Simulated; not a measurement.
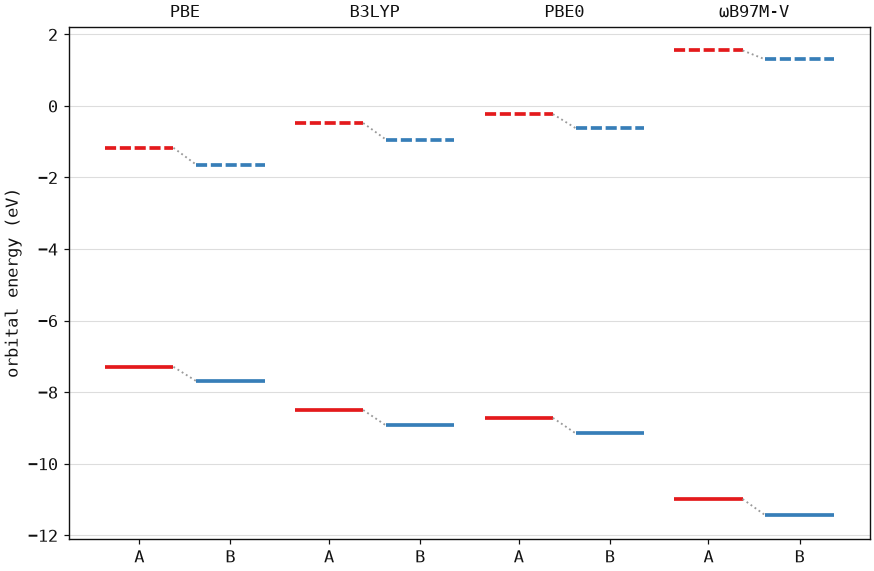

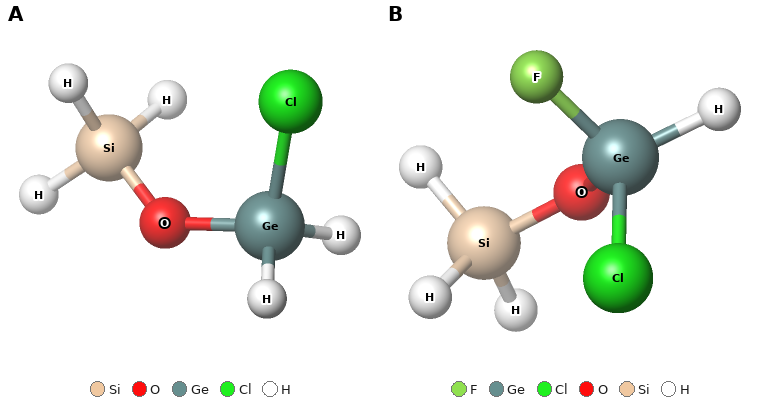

One change: A, GeSiH₅OCl (SMILES [SiH3][O][GeH2][Cl]), becomes B, GeSiH₄OClF (SMILES [F][Ge@@H]([Cl])[O][SiH3]). H on Ge is replaced by F. HOMO (solid) and LUMO (dashed) computed in def2-TZVPP at PBE0-D4/def2-TZVP geometries, both minima by their frequencies, gas phase. Empty levels above zero depend strongly on the basis.

> What does the change do to HOMO and LUMO?

PBE: the HOMO falls by 0.40 eV, the LUMO falls by 0.47 eV, and the separation goes from 6.12 to 6.05 eV. B3LYP: the HOMO falls by 0.43 eV, the LUMO falls by 0.46 eV, and the separation goes from 8.02 to 7.99 eV. PBE0: the HOMO falls by 0.43 eV, the LUMO falls by 0.39 eV, and the separation goes from 8.49 to 8.53 eV. ωB97M-V: the HOMO falls by 0.46 eV, the LUMO falls by 0.25 eV, and the separation goes from 12.54 to 12.74 eV.

> Do the functionals agree on the effect?

They agree on the direction for both levels; the HOMO shift lies between −0.46 and −0.40 eV and the LUMO shift between −0.47 and −0.25 eV, while the separations themselves differ by up to 6.7 eV between functionals.

Note: one conformer of each flexible molecule.
